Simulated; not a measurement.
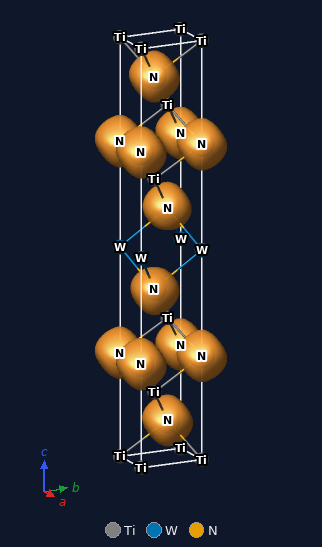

*Ti$_{5}$WN$_{6}$. Isosurface of the electron localisation function at 0.7 (orange), seen slightly off an axis. Only the valence region is drawn (cores and ρ < 0.01 e/Å³ removed). Sticks mark near contacts.*

Space group P-3m1; a structure generated by program, which may or may not match a known phase; computed without spin polarisation.

Level of theory: DFT PBE, scalar-relativistic, plane waves, PAW.

In a PAW calculation such maps are meaningful between the atoms, not at the nuclei.

The calculation's input:

```
crystal:
  lattice:
    - [2.9971226, 0.0, 0.0]
    - [-1.4985613, 2.5955843, 0.0]
    - [0.0, 0.0, 14.931781]
  atoms:
    - { symbol: Ti, position: [0.6666667, 0.3333333, 0.673017] }
    - { symbol: Ti, position: [0.3333333, 0.6666667, 0.326983] }
    - { symbol: Ti, position: [0.6666667, 0.3333333, 0.164583] }
    - { symbol: Ti, position: [0.0, 0.0, 0.0] }
    - { symbol: Ti, position: [0.3333333, 0.6666667, 0.835417] }
    - { symbol: W, position: [0.0, 0.0, 0.5] }
    - { symbol: "N", position: [0.3333333, 0.6666667, 0.588524] }
    - { symbol: "N", position: [0.6666667, 0.3333333, 0.411476] }
    - { symbol: "N", position: [0.0, 0.0, 0.247542] }
    - { symbol: "N", position: [0.3333333, 0.6666667, 0.081988] }
    - { symbol: "N", position: [0.6666667, 0.3333333, 0.918012] }
    - { symbol: "N", position: [0.0, 0.0, 0.752458] }
basis:
  ecutwfc: 420
kpoints:
  mp_grid: { grid: [12, 12, 4] }
hamiltonian:
  xc: pbe
scf:
  occupations: { method: gaussian, width: 0.1 }
output:
  forces: true
  stress: true
  eigenvalues: true
  write_density: true
  write_potential: true
  elf: true
  volumetric_format: npy
relax:
  adjacent_minimum: "off"
  f_tol: 0.01
  max_steps: 80
  cell: { stress_tol: 0.05 }
```

Launched as:

```sh
dft run input.yaml --threads 4 --pin off --max-ram 8192MiB --backend cpu --events-out ev --progress --plain --runs-dir out
```

Below, planes, directions and counts refer to the conventional cell (a = 3.00 Å, b = 3.00 Å, c = 14.93 Å, α = 90.00°, β = 90.00°, γ = 120.00°).

Question: Where are the electrons localised?

Answer: The surface consists of six regions wrapped around N (the valence shell of each), counted in one cell of 12 atoms. Regions shared between cells count once.

Values along some short contacts:
Ti–N (2.10 Å): the ELF peaks at about 0.80 in the valence shell of N, 0.7 Å from its nucleus, and is about 0.20 at the midpoint (no localised pair shows between them). W–N (2.18 Å): the ELF peaks at about 0.80 in the valence shell of N, 0.7 Å from its nucleus, and is about 0.20 at the midpoint.

The PBE cell relaxation behind this (12 atoms in its input) took 13 s of wall time on 4 threads of Intel Xeon 6975P-C (Granite Rapids), with a peak memory of 0.84 GiB. The host was shared with other jobs. The program was a development build.
